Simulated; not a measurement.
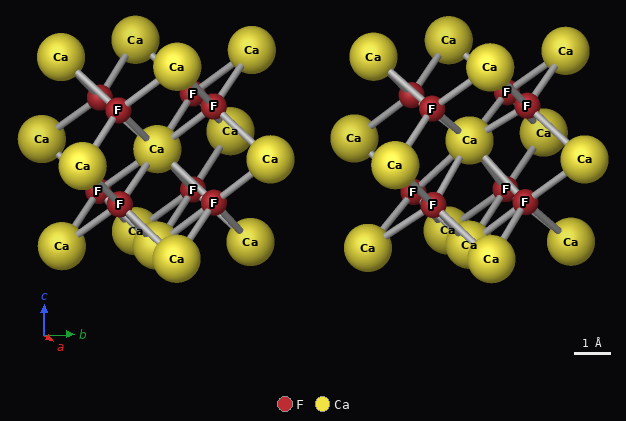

Two geometries of a defect cell of composition F64Ca33 (cell charge +1), drawn at one scale. One is the start of a relaxation, the other its converged end. Style: ball-and-stick. Shown: the atoms within 4.2 Å of the atom that moves most (axes of the cell of the calculation (origin shifted)), slightly off an axis.

These are results of DFT, PBEsol, PAW, plane waves, not measurements. (plane-wave cutoff 420 eV; k-point mesh 1 × 1 × 1; mesh shifted by (0.25, 0.25, 0.25); collinear spin; atoms relaxed in a fixed cell; force threshold 0.03 eV/Å; at most 80 steps)

Question: Which geometry has the lower energy?

Answer: The right one is the relaxed one. The atoms of the start lie slightly off their symmetric places, so part of the fall in energy undoes that. A Ca atom moves most: 0.25 Å roughly along +c. By element the largest moves are Ca 0.25 Å, F 0.08 Å. The lattice vectors keep their values. Some distances before and after: Ca–Ca 2.663 → 2.921 Å, Ca–Ca 2.686 → 2.918 Å, Ca–Ca 2.735 → 2.962 Å, Ca–Ca 2.733 → 2.917 Å. Among the angles between lasting bonds that change: Ca–F–Ca 107.4° → 114.4°, Ca–F–Ca 111.5° → 104.7°, Ca–F–Ca 111.0° → 104.4°. The energy falls by 2.260 eV per cell of the calculation in 4 geometry steps. Largest force component: 3.3 eV/Å at the start, 0.028 eV/Å at the end. The run took 7.8 s on 1 × NVIDIA GB200 with 8 threads of Arm Neoverse-V2, peak memory 2 GiB.

Limits of the set-up: the cell is charged, on a uniform background, and energies carry no finite-size correction.
